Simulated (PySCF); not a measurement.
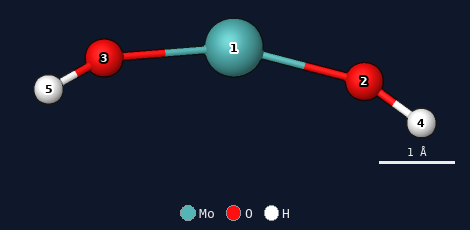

**Figure 1.** The structure (ball-and-stick view, seen at a tilt; atoms are numbered from 1 in the order of the input). Sticks mark near contacts.

Frequency calculation of MoH₂O₂

- system: MoH₂O₂
- method: UKS-based PBE0, Mo def2-TZVP with ECP28, O def2-TZVP, H def2-TZVP; non-relativistic Hamiltonian with a scalar-relativistic core potential; density fitting (PySCF 2.14.0)

### Log
```
init E= -219.731493002489
  alpha nocc = 16  HOMO = -0.188828514725461  LUMO = -0.0771282567313278
  beta  nocc = 16  HOMO = -0.188766174235464  LUMO = -0.0771282567313278
  HOMO = -0.188766174235  LUMO = -0.0771282567313  gap/eV = 3.03782
cycle= 1 E= -219.731493002558  delta_E= -6.92e-11  |g|= 2.94e-06  |ddm|= 1.11e-05
  alpha nocc = 16  HOMO = -0.188828582131869  LUMO = -0.0771283555678259
  beta  nocc = 16  HOMO = -0.188766242853678  LUMO = -0.0771283555678259
  HOMO = -0.188766242854  LUMO = -0.0771283555678  gap/eV = 3.03782
Extra cycle  E= -219.731493002628  delta_E= -7.05e-11  |g|= 3.23e-06  |ddm|= 1.12e-05
converged SCF energy = -219.731493002628  <S^2> = 1.0012027  2S+1 = 2.2371435
```

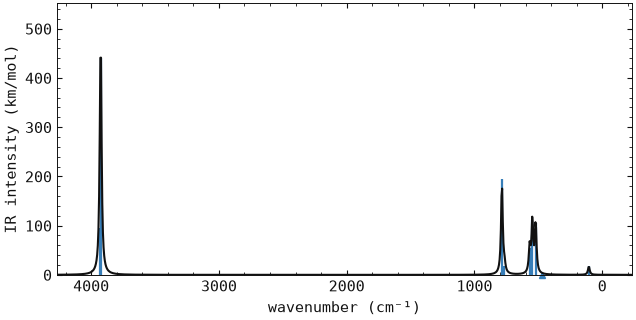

**Figure 2.** Harmonic infrared spectrum, unscaled: sticks (degenerate modes added up, dark ones marked on the axis) with a Lorentzian envelope of 16 cm⁻¹ full width, scaled to the tallest stick. 9 modes from 105 to 3930 cm⁻¹, none imaginary. The strongest line is at 3925 cm⁻¹ (441 km/mol). All modes, in cm⁻¹ (km/mol): 105 (18.3), 475 (0.0), 521 (106), 547 (112), 568 (56), 765 (17.3), 785 (194), 3925 (441), 3930 (95).

This output came from the following input.

### Input file
```python
from pyscf import gto, scf, dft
mol = gto.M(atom='''
Mo     0.040173    -0.087337     0.007644
O     -0.436104     0.222029     1.735556
O      0.231840     0.222053    -1.774425
H     -0.815011     0.731334     2.451047
H      0.142212     0.731367    -2.579070''',
    basis={'Mo': 'def2-TZVP', 'O': 'def2-TZVP', 'H': 'def2-TZVP'},
    ecp={'Mo': 'def2-TZVP'},
    charge=0, spin=0)
mf = dft.UKS(mol, xc='PBE0')
mf.grids.atom_grid = (75, 302)
aux = {'Mo': 'def2-universal-JKFIT', 'O': 'def2-universal-JKFIT', 'H': 'def2-universal-JKFIT'}
mf = mf.density_fit(auxbasis=aux)
mf.conv_tol = 1e-09
mf.diis_space = 10
mf.max_cycle = 60
mf.verbose = 4
mf.kernel()
```

The script is an equivalent of the set-up of the self-consistent field. The run itself was carried out by a driver, which started from the orbitals of the step before it where there was one and computed the further properties.

Command:
```bash
OMP_NUM_THREADS=4 python axn.py task.json out
```

### Summary

| quantity | value |
| --- | --- |
| outcome | converged |
| total energy | −219.731493 hartree |
| ⟨S²⟩ | 1.001 |
| HOMO | −5.14 eV |
| LUMO | −2.10 eV |
| zero-point energy | 0.026476 hartree |
| dipole moment | 1.77 D |
| wavenumbers, lowest and highest | 105 and 3930 cm⁻¹ |
| hardware | 4 threads of Arm Neoverse V1, 24 GiB of memory available, shared host |
| wall time | 63 s (CPU time 3.3 min) |
| peak memory | 1.8 GiB |

Checks after the run noted: the SCF density has lower symmetry than the nuclear frame; spin contamination. ⟨S²⟩ is 1.00 against 0.00 for a pure state: the solution is spin-contaminated.
